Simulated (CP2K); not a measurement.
# Bond angles in 80SiO₂–20Na₂O (mol %) glass

An 80SiO₂–20Na₂O (mol %) glass at 2.44 g/cm³. The cell comes from a melt at 4000 K, run with the pair potential of Pedone and co-workers (2006) and cooled to 300 K at 60 K/ps. After that cell and atoms were relaxed with PBE in CP2K, which took the density from 2.38 to 2.44 g/cm³.

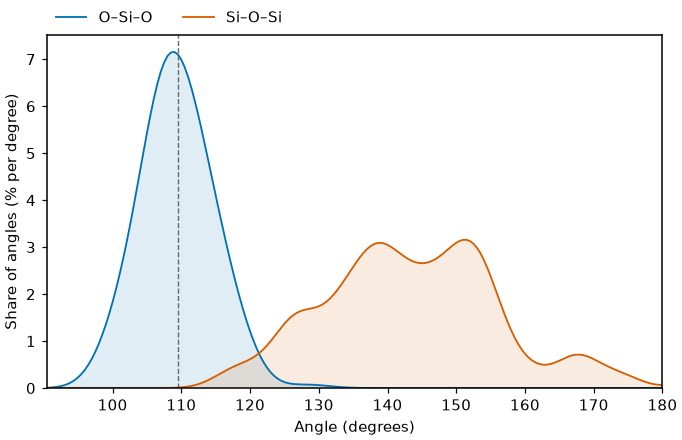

The O–Si–O angles average 109.3° with a standard deviation of 4.8°; every Si atom has four neighbours, and a regular tetrahedron has 109.5° (dashed). The Si–O–Si angles average 143.4° with a standard deviation of 12.4°. So the units are much alike, while the way they join varies: that is where the disorder of the network sits. The curves are smoothed by 3°.

Unless a measurement is named, the values are calculated.

The run (CP2K, relaxation, PBE, Na2Si4O9, 120 atoms, k-mesh 1×1×1, basis DZVP-MOLOPT-SR-GTH) took 22 min on 8 MPI ranks of Intel Xeon 6975P-C (Granite Rapids), shared host.
